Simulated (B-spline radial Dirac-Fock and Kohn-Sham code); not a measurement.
The ion Fm⁺ ([Rn] 5f12 7s1). The calculation used Dirac–Fock ΔSCF energies in intermediate coupling of the two holes, Coulomb rates, valence shells as spectators (a B-spline radial atomic code).

Before looking at the plot, say what to expect. Its caption: The Auger multiplet of an M5 hole with both final holes in N45, lines labelled by the leading pair of holes and J, broadened by 2.0 eV full width. Kinetic energies count from the vacuum level; very weak lines are left out. Lines are named by their largest jj component, which in light atoms can differ from the customary names.

The strongest line is M5-N5N5 J=4 at 2.4391 keV (27 % of the multiplet), followed by M5-N4N5 J=4 at 2.3652 keV (21 %), M5-N5N5 J=2 at 2.4343 keV (19 %), M5-N4N5 J=3 at 2.3737 keV (10 %). The lines shown span 2.304 keV to 2.439 keV.

Here it is:

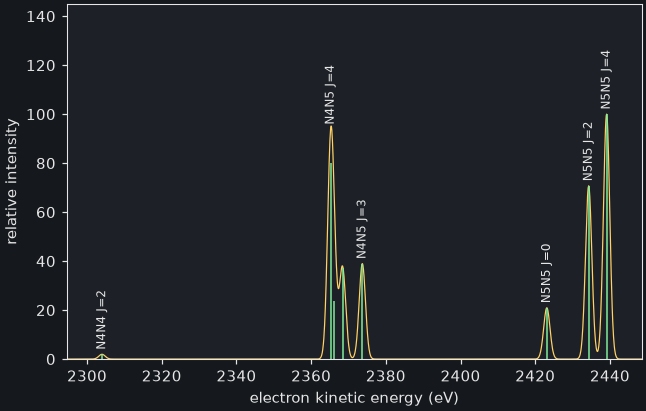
